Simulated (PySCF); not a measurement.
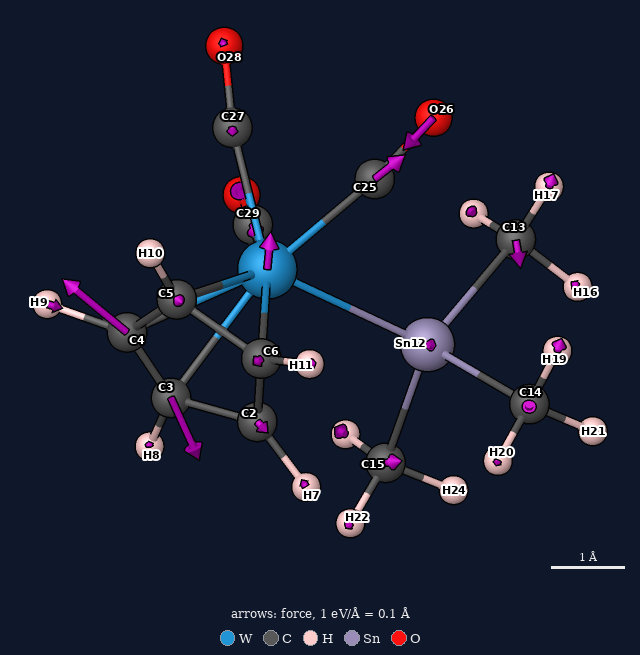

Starting geometry of C$_{11}$H$_{14}$O$_{3}$SnW with the computed forces as purple arrows. A ball-and-stick model, seen at a tilt.

The start comes from GFN2-xTB. Its atoms were then displaced at random by about 0.03 Å.

These are results of PBE0-D3(BJ)/def2-SVP geometry optimisation, gas phase (PySCF), not measurements. 

Question: What follows when this structure is relaxed?

Answer: It isn't relaxed: the largest force vector, on a C atom, is 12.32 eV/Å. The final displacements have little in common with the starting forces (cosine between the two patterns 0.21). After 13 geometry steps the energy has fallen by 262.1 kJ/mol. An O atom moves most after the best rigid fit: 0.60 Å. Largest moves by element: O 0.60 Å, C 0.29 Å, H 0.22 Å, Sn 0.16 Å, W 0.13 Å. Near-neighbour distances that change, for instance: Sn–W 2.686 → 2.872 Å, C–W 2.207 → 2.367 Å, C–C 1.264 → 1.421 Å, C–W 2.260 → 2.387 Å. Bond angles that change, for instance: W–C–H 133.8° → 121.6°, W–C–H 132.4° → 121.8°, C–C–H 117.5° → 126.2°. Cost: 12 min on 2 threads of Intel(R) Xeon(R) 6975P-C, on a shared host.
